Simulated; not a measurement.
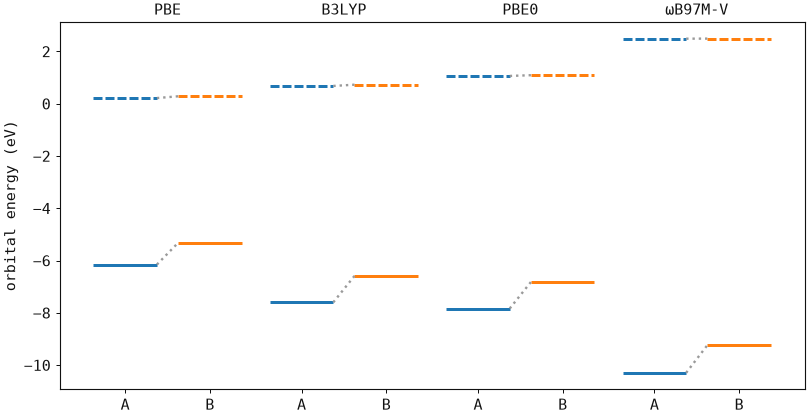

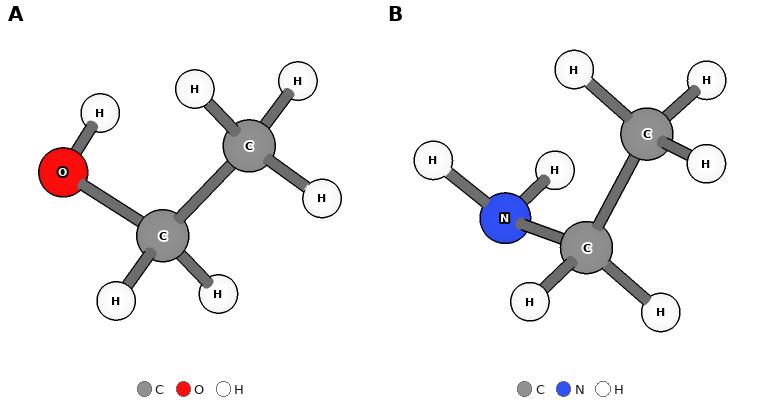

One change: A, C₂H₆O (SMILES CCO), becomes B, C₂H₇N (SMILES CCN). OH on C is replaced by NH₂. HOMO (solid) and LUMO (dashed) computed in def2-TZVPP at PBE0-D4/def2-TZVP geometries, both minima by their frequencies, gas phase. Empty levels above zero depend strongly on the basis.

Q: What does the change do to HOMO and LUMO?

A: PBE: the HOMO rises by 0.83 eV, the LUMO rises by 0.07 eV, and the separation goes from 6.37 to 5.61 eV. B3LYP: the HOMO rises by 1.01 eV, the LUMO rises by 0.05 eV, and the separation goes from 8.28 to 7.32 eV. PBE0: the HOMO rises by 1.01 eV, the LUMO rises by 0.03 eV, and the separation goes from 8.90 to 7.91 eV. ωB97M-V: the HOMO rises by 1.05 eV, the LUMO hardly moves, and the separation goes from 12.78 to 11.73 eV.

Q: Do the functionals agree on the effect?

A: They agree on the direction for both levels; the HOMO shift lies between 0.83 and 1.05 eV and the LUMO shift between 0.00 and 0.07 eV, while the separations themselves differ by up to 6.4 eV between functionals.
